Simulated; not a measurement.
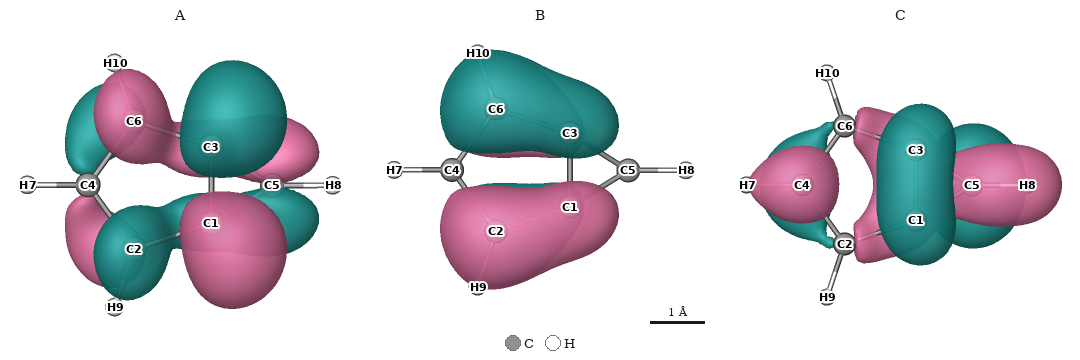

Figure 1: C6H4 (triplet). Three frontier orbitals at ±0.1 Å⁻³ᐟ² (teal and pink are the two phases), in no order.

Geometry: B3LYP-D4/def2-SVP.

Computed with UKS PBE0-D4/def2-TZVP.

```yaml
atoms:
  - { symbol: C, position_ang: [0.9498, -0.5023, 0.2016] }
  - { symbol: C, position_ang: [-0.2716, -1.2360, -0.1123] }
  - { symbol: C, position_ang: [0.6392, 0.8274, 0.3194] }
  - { symbol: C, position_ang: [-1.3293, -0.3001, -0.1175] }
  - { symbol: C, position_ang: [1.9576, 0.4734, -0.1823] }
  - { symbol: C, position_ang: [-0.7916, 0.9900, 0.0849] }
  - { symbol: H, position_ang: [-2.3886, -0.5379, -0.2266] }
  - { symbol: H, position_ang: [2.9549, 0.6701, 0.2277] }
  - { symbol: H, position_ang: [-0.3655, -2.3101, -0.2850] }
  - { symbol: H, position_ang: [-1.3549, 1.9255, 0.0902] }
```

Which picture is the HOMO−1, the HOMO and the LUMO? All are α orbitals.

B is the HOMO−1 (α) (−7.35 eV). Its weight (Hirshfeld) is mainly on C2 (about 30 %), C6 (about 30 %), C3 (about 10 %) and C1 (about 10 %). C is the HOMO (α) (−4.86 eV). By Hirshfeld shares it lies mainly on C5 (about 40 %), C1 (about 15 %), C3 (about 15 %), C4 (about 10 %) and H8 (about 5 %). A is the LUMO (α) (−0.29 eV). Its weight (Hirshfeld) is mainly on C1 (about 30 %), C3 (about 30 %), C5 (about 15 %), C2 (about 10 %) and C6 (about 10 %).

What is the gap between the highest occupied and lowest empty α orbitals?

4.57 eV between the orbital energies.

Timing: the PBE0-D4/def2-TZVP single point behind this (10 atoms in its input) took 7.5 s (wall time) on 4 threads of Arm Neoverse N1. The command was `dft run in.yaml --threads 4 --pin off --events-out ev --progress --plain --max-ram 8704MiB`. The host was shared, and the program was a development build.
